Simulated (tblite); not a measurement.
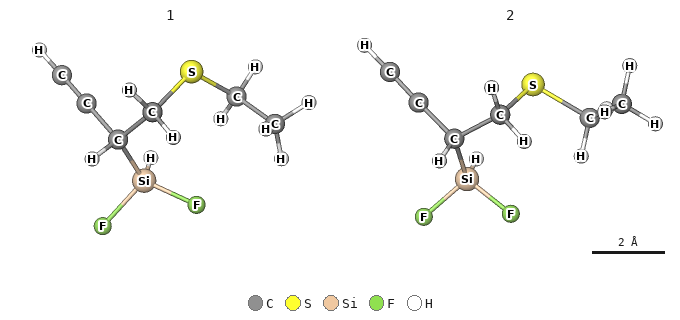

Two geometries of C₆H₁₀F₂SSi, drawn at one scale. One is the start of a relaxation, the other its converged end. The picture is a ball-and-stick view, seen at a tilt.

Computed with GFN2-xTB geometry optimisation, gas phase (tblite 0.8.0). 

> Which of the two is the end point?

Structure 2 is the relaxed one. The largest move after the best rigid fit is that of an H atom, 1.64 Å. By element the largest moves are H 1.64 Å, S 1.07 Å, F 0.89 Å, C 0.75 Å, Si 0.63 Å. Near-neighbour distances that change, for instance: S–Si 3.542 → 3.277 Å, F–Si 1.727 → 1.601 Å, C–Si 1.835 → 1.907 Å, F–Si 1.671 → 1.606 Å. Among the angles between lasting bonds that change: C–S–C 117.6° → 101.1°, C–Si–H 112.6° → 120.8°, F–Si–F 109.0° → 101.2°. Groups turn about C–S by about 55°, C–C by about 50°. After 210 geometry steps the energy has fallen by 1.054 eV.

Time and hardware: the GFN2-xTB geometry optimisation behind this (20 atoms in its input) took 3.5 s on one thread of Arm Neoverse N1, with a peak memory of 0.18 GiB. The host was shared with other jobs, which can slow a run.
